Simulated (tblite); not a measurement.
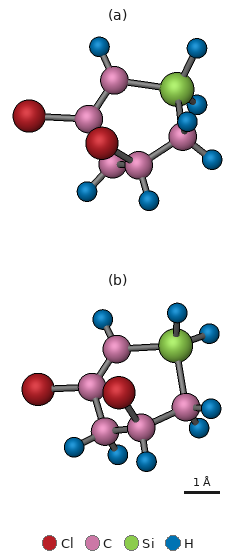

The structure of C₅H₈Cl₂Si before (top) and after (bottom) a relaxation, at one scale.

A ball-and-stick model, seen at a tilt.

Level of theory: tblite, GFN2-xTB geometry optimisation, gas phase. 

Question: What changed between the two?

Answer: The largest move after the best rigid fit is that of an H atom, 1.26 Å. By element the largest moves are H 1.26 Å, Cl 0.88 Å, Si 0.46 Å, C 0.39 Å. Some distances before and after: Cl–Si 3.756 → 3.195 Å, C–Si 2.878 → 3.245 Å, C–C 1.356 → 1.323 Å, H–Si 1.437 → 1.467 Å. Among the angles between lasting bonds that change: Cl–C–C 121.1° → 112.4°, C–C–C 118.6° → 127.2°, C–C–Si 115.0° → 121.9°. Among other motions, torsion angles change about C–Si by about 60°, C–Si by about 40°, C–C by about 40°. The energy falls by 36.5 kJ/mol in 80 geometry steps.

The GFN2-xTB geometry optimisation behind this (16 atoms in its input) took 0.68 s (wall time) on one thread of AMD EPYC 9R45, with a peak memory of 0.18 GiB. The host was shared, so the time is rough.
